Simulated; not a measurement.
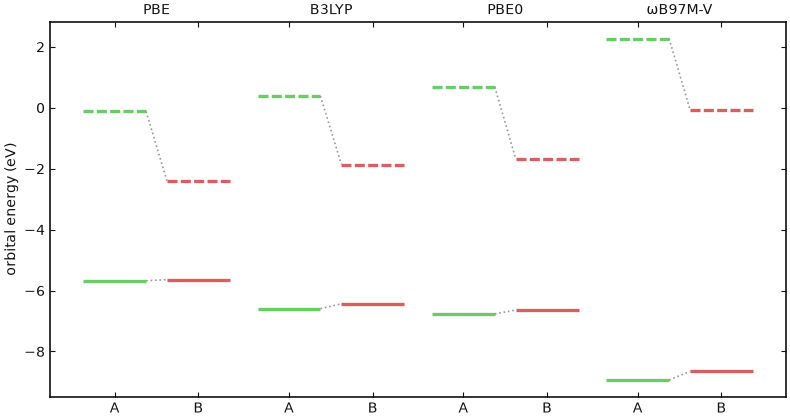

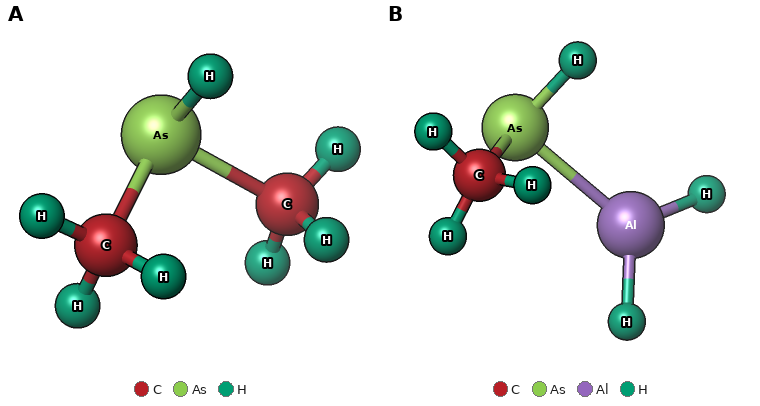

One change: A, C₂H₇As (SMILES C[AsH]C), becomes B, CH₆AlAs (SMILES C[AsH][AlH2]). CH₃ on As is replaced by AlH₂. HOMO (solid) and LUMO (dashed) computed in def2-TZVPP at PBE0-D4/def2-TZVP geometries, both minima by their frequencies, gas phase. Empty levels above zero depend strongly on the basis.

What does the change do to HOMO and LUMO?

Answer. PBE: the HOMO rises by 0.04 eV, the LUMO falls by 2.29 eV, and the separation goes from 5.55 to 3.23 eV. B3LYP: the HOMO rises by 0.16 eV, the LUMO falls by 2.25 eV, and the separation goes from 6.98 to 4.57 eV. PBE0: the HOMO rises by 0.13 eV, the LUMO falls by 2.35 eV, and the separation goes from 7.44 to 4.96 eV. ωB97M-V: the HOMO rises by 0.29 eV, the LUMO falls by 2.34 eV, and the separation goes from 11.20 to 8.58 eV.

Do the functionals agree on the effect?

Answer. They agree on the direction for both levels; the HOMO shift lies between 0.04 and 0.29 eV and the LUMO shift between −2.35 and −2.25 eV, while the separations themselves differ by up to 5.6 eV between functionals.
